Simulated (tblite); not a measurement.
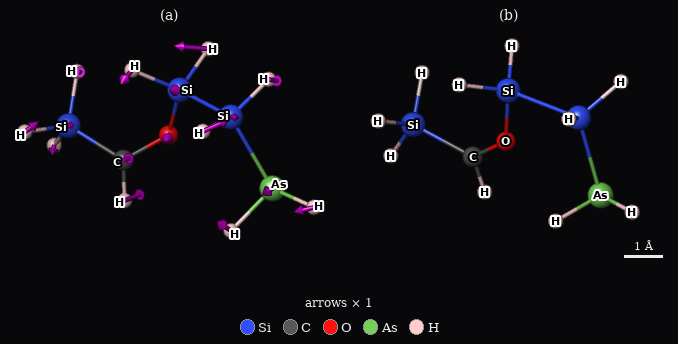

The structure of CH$_{10}$AsOSi$_{3}$ (multiplicity 2) before (left) and after (right) a relaxation, at one scale. The purple arrows give the displacements, at their true length.

Style: ball-and-stick. Shown at a tilt.

These are results of tblite 0.8.0, GFN2-xTB geometry optimisation, gas phase, not measurements. 

### Describe what moved and what it gained.

An H atom moves most after the best rigid fit: 0.95 Å. By element the largest moves are H 0.95 Å, O 0.65 Å, C 0.53 Å, Si 0.49 Å, As 0.41 Å. Some distances before and after: As–H 1.568 → 1.499 Å, Si–Si 2.247 → 2.309 Å, O–Si 1.702 → 1.650 Å, C–O 1.373 → 1.336 Å. Bond angles that change, for instance: H–As–H 108.7° → 89.2°, O–Si–Si 113.1° → 94.1°, C–O–Si 114.2° → 132.6°. Among other motions, groups turn about O–Si by about 80°, Si–Si by about 20°. After 137 geometry steps the energy has fallen by 1.372 eV. Cost: 1.3 s on 1 thread of Arm Neoverse V1, with other jobs on the host.
